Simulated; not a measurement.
**Run report: V, single-point calculation**

The run: single-point calculation of V (Fd-3m, 2 atoms in the cell). Method and program: DFT, LDA, plane waves, PAW.

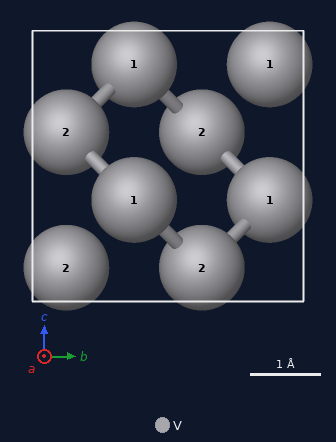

The structure (ball-and-stick view of the cell 4 times as large as that of the calculation, set on its symmetry axes, along the a axis; atoms are numbered from 1 in the order of the input). An atom can appear more than once, as a periodic image. Near neighbours in the periodic cell (some may lie outside the picture): V has 4 V at 1.69 Å.

**Input**
```yaml
crystal:
  lattice:
    - [0.0, 1.951985934, 1.951985934]
    - [1.951985934, 0.0, 1.951985934]
    - [1.951985934, 1.951985934, 0.0]
  atoms:
    - { symbol: V, position: [-0.125, -0.125, -0.125] }
    - { symbol: V, position: [0.125, 0.125, 0.125] }
kpoints:
  mp_grid: { grid: [13, 13, 13] }
scf:
  occupations: { method: fermi_dirac, width: 0.05 }
  max_iter: 2.5
hamiltonian:
  xc: lda
  pseudopotentials: { kind: paw, source: dft }
output:
  forces: true
  stress: true
  eigenvalues: true
```

Hardware: 1 thread of Arm Neoverse V1, 24 GiB of memory available, shared host.

Launch command:
```bash
dft run input.yaml --threads 1 --pin off --max-ram 2048MiB --backend cpu --events-out ev --progress --plain --runs-dir out
```

**Output**
```
Error: YAML parse error: error: line 13 column 13: invalid u64
  --> <input>:13:13
   |
11 | scf:
12 |   occupations: { method: fermi_dirac, width: 0.05 }
13 |   max_iter: 2.5
   |             ^ invalid u64
14 | hamiltonian:
15 |   xc: lda
   |
```

**What the run reported**

```tsv
quantity	value
outcome	refused by the program
space group (tolerance 0.01 Å)	Fd-3m (227)
```

**What went wrong**

A setting was made wrong on purpose: a value of the wrong type. The program refused the input: “YAML parse error: error: line 13 column 13: invalid u64 --> <input>:13:13 | 11 | scf: 12 | occupations: { method: fermi_dirac, width: 0.05 } 13 | max_iter: 2.5 | ^ invalid u64 14 | hamiltonian: 15 | xc: lda |”

Run time: the run behind this (2 atoms in its input) lasted 0.02 s of wall time on one thread of Arm Neoverse V1. The machine was shared, and the program was a development build.
